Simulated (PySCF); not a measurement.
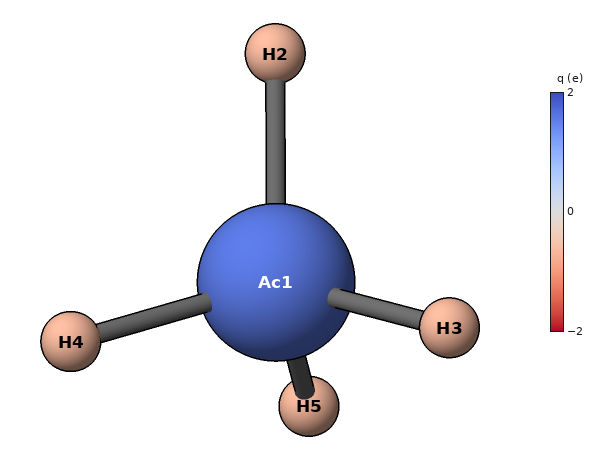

Atoms are coloured by their atomic polar tensor charges. State: charge −1, singlet. The computed structure is the end point of a PBE0/RSC97/def2-TZVP with core potentials optimisation. Properties computed with RKS-based PBE0, Ac Stuttgart RSC 1997 with ECP60, H def2-TZVP; scalar-relativistic core potentials; density fitting (PySCF 2.14.0).

Give the atomic polar tensor charges atom by atom.

```json
{"atom": "Ac1", "value (e)": "1.57"}
{"atom": "H2", "value (e)": "−0.64"}
{"atom": "H3", "value (e)": "−0.64"}
{"atom": "H4", "value (e)": "−0.64"}
{"atom": "H5", "value (e)": "−0.64"}
```

The search tried a few shapes and spins; others may lie lower.

The PySCF run behind this (5 atoms in its input) needed 17 s (wall time) on 4 threads (processor not recorded).
